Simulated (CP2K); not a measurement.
# BH5O (B(H2O)H3) at AM1

What is the vertical electron affinity of BH5O (B(H2O)H3) at AM1? 

The calculation is run with CP2K 2026.2.

### 1 The molecule

The species is BH5O (7 atoms), meant as a singlet with charge 0. SMILES: `[H]B([H])([H])<-O`. Geometry: relaxed at GFN2-xTB.

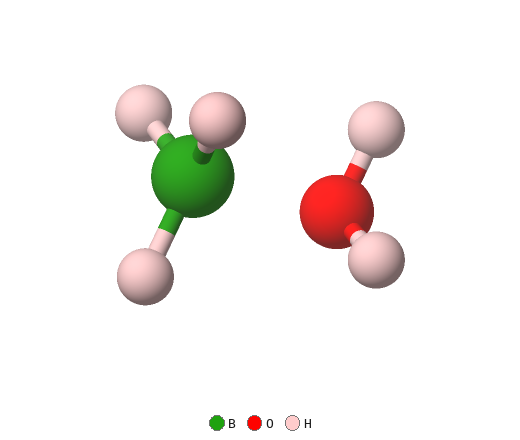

Viewed from a chosen angle; boron green, oxygen red, hydrogen pink.

### 2 A single-point energy at AM1

File molecule.xyz:

```xyz
7

B      0.067800    -0.111690    -0.668890
O      0.100820    -0.146640     1.030730
H     -0.836060    -0.142600     1.252490
H      0.486320     0.708910     1.244780
H      1.210120    -0.068530    -0.970290
H     -0.544260     0.876330    -0.930190
H     -0.484730    -1.115770    -0.958620
```

File qs.inp:

```
&force_eval
   method Quickstep
   &dft
      &qs
         method AM1
         eps_default 1.0E-10
         &se
            &coulomb
               cutoff [angstrom] 50
               rc_range [angstrom] 0
            &end coulomb
            &exchange
               cutoff [angstrom] 50
               rc_range [angstrom] 0
            &end exchange
         &end se
      &end qs
      ! isolated system
      &poisson
         periodic NONE
         poisson_solver ANALYTIC
      &end poisson
      &scf
         scf_guess ATOMIC
         eps_scf 1.0E-07
         max_scf 80
         added_mos 2
         &diagonalization
            algorithm STANDARD
         &end diagonalization
         &mixing
            method DIRECT_P_MIXING
            alpha 0.4
         &end mixing
      &end scf
      ! extra output
      &print
         &moments
            periodic F
            reference COM
            max_moment 1
         &end moments
         &mo ON
            energies T
            occupation_numbers T
            ndigits 6
            &each
               qs_scf 0
            &end each
            add_last NUMERIC
         &end mo
         &hirshfeld OFF
         &end hirshfeld
      &end print
   &end dft
   &subsys
      &cell
         abc 10 10 10.2
         periodic NONE
      &end cell
      &topology
         coord_file_name molecule.xyz
         coord_file_format XYZ
         &center_coordinates
         &end center_coordinates
      &end topology
   &end subsys
&end force_eval

&global
   project qs
   run_type ENERGY
   print_level MEDIUM
&end global
```

Command:

```console
$ OMP_NUM_THREADS=1 cp2k.psmp -i qs.inp > qs.out 2>&1
```

What it wrote (excerpt; [...] marks lines left out):

```text
CP2K| version string:                                       CP2K version 2026.2
[...]
 GLOBAL| Method name                                                        CP2K
[...]
 GLOBAL| Run type                                                         ENERGY
[...]
                             - Atoms:                                          7
[...]
                             - Spherical basis functions:                     13
[...]
 Number of electrons:                                                         14
[...]
     1 P_Mix/Diag. 0.40E+00    0.0     0.80551328       -13.1142615713 -1.31E+01
[...]
    18 DIIS/Diag.  0.96E-07    0.0     0.00000007       -16.8623576782 -4.62E-14
  *** SCF run converged in    18 steps ***
  Core-core repulsion energy [eV]:                            544.34178655459073
  Core Hamiltonian energy [eV]:                              -719.72487560387333
  Two-electron integral energy [eV]:                         -566.92999691955265
  Electronic energy [eV]:                                   -1003.18987406364977
  Total energy [eV]:                                         -458.84808750905893
  Atomic reference energy [eV]:                               456.56293285918520
  Heat of formation [kcal/mol]:                               -52.69692228186734
[...]
 SE_DIPOLE| Moment [Debye]          0.89754270      -1.42887303      -3.84107383
 SE_DIPOLE| Derivative [a.u.]       0.00000000       0.00000000       0.00000000
 ENERGY| Total FORCE_EVAL ( QS ) energy [hartree]            -16.862357678237093
[...]
```

Wall time 1.1 s (1 thread of Intel Xeon Platinum 8259CL at 2.50GHz (Skylake/Cascade Lake), shared host); peak memory 0.18 GiB.

### 3 The doublet anion

molecule.xyz is that of step 2.

File calc.inp:

```
&GLOBAL
  PROJECT_NAME calc
  RUN_TYPE ENERGY
  PRINT_LEVEL MEDIUM
&END GLOBAL

&FORCE_EVAL
  METHOD QUICKSTEP
  &DFT
    CHARGE -1
    MULTIPLICITY 2
    LSD T
    &QS
      METHOD AM1
      EPS_DEFAULT 1.0E-10
      &SE
        &COULOMB
          CUTOFF [angstrom] 50
          RC_RANGE [angstrom] 0
        &END COULOMB
        &EXCHANGE
          CUTOFF [angstrom] 50
          RC_RANGE [angstrom] 0
        &END EXCHANGE
      &END SE
    &END QS
    &POISSON
      PERIODIC NONE
      POISSON_SOLVER ANALYTIC
    &END POISSON
    &SCF
      SCF_GUESS ATOMIC
      EPS_SCF 1.0E-07
      MAX_SCF 40
      &OT
        MINIMIZER DIIS
        PRECONDITIONER FULL_ALL
      &END OT
      &OUTER_SCF
        EPS_SCF 1.0E-07
        MAX_SCF 10
      &END OUTER_SCF
    &END SCF
    &PRINT
      &MOMENTS
        PERIODIC F
        REFERENCE COM
        MAX_MOMENT 1
      &END MOMENTS
      &MO_CUBES
        NLUMO 1
        NHOMO -1
        WRITE_CUBE F
      &END MO_CUBES
      &HIRSHFELD OFF
      &END HIRSHFELD
    &END PRINT
  &END DFT
  &SUBSYS
    &CELL
      ABC 10 10 10.2
      PERIODIC NONE
    &END CELL
    &TOPOLOGY
      COORD_FILE_NAME molecule.xyz
      COORD_FILE_FORMAT XYZ
      &CENTER_COORDINATES
      &END CENTER_COORDINATES
    &END TOPOLOGY
  &END SUBSYS
&END FORCE_EVAL
```

Command:

```console
$ OMP_NUM_THREADS=1 cp2k.psmp -i calc.inp > calc.out 2>&1
```

What it wrote (excerpt; [...] marks lines left out):

```text
CP2K| version string:                                       CP2K version 2026.2
[...]
 GLOBAL| Method name                                                        CP2K
[...]
 GLOBAL| Run type                                                         ENERGY
[...]
                             - Atoms:                                          7
[...]
                             - Spherical basis functions:                     13
[...]
 Number of electrons:                                                          8
[...]
     1 OT DIIS     0.15E+00    0.1     0.20437941       -13.7258323481 -1.37E+01
[...]
    15 OT DIIS     0.15E+00    0.0     0.00000010       -16.8143927921 -2.69E-11
  *** SCF run converged in    15 steps ***
  Core-core repulsion energy [eV]:                            544.34178655459073
  Core Hamiltonian energy [eV]:                              -730.94124293616255
  Two-electron integral energy [eV]:                         -541.88688040035197
  Electronic energy [eV]:                                   -1001.88468313633859
  Total energy [eV]:                                         -457.54289658174787
  Atomic reference energy [eV]:                               456.56293285918520
  Heat of formation [kcal/mol]:                               -22.59850208815801
[...]
 SE_DIPOLE| Moment [Debye]          0.08574971      -0.15528209      -2.24532161
 SE_DIPOLE| Derivative [a.u.]       0.00000000       0.00000000       0.00000000
 *** WARNING in qs_scf_post_se.F:140 :: Printing of MO cube files not ***
 *** implemented for Semi-Empirical method.                           ***
 ENERGY| Total FORCE_EVAL ( QS ) energy [hartree]            -16.814392792136800
[...]
```

It took 3.3 s on 1 thread of Intel Xeon Platinum 8259CL at 2.50GHz (Skylake/Cascade Lake), shared host; peak memory 0.18 GiB.

### 4 What came out

Level: AM1.

| quantity | value |
| --- | --- |
| singlet BH5O: total energy | -16.86236 Eh |
| singlet BH5O: dipole moment | 4.20 D |
| singlet BH5O: HOMO energy | -10.63 eV |
| singlet BH5O: LUMO energy | 1.75 eV |
| singlet BH5O: HOMO–LUMO gap | 12.37 eV |
| singlet BH5O: heat of formation | -52.7 kcal/mol |
| doublet anion: total energy | -16.81439 Eh |
| doublet anion: heat of formation | -22.6 kcal/mol |
| vertical electron affinity (to the doublet anion) | -1.305 eV |

The anion lies 1.31 eV (126 kJ/mol) above the neutral: the electron isn't bound at this level.
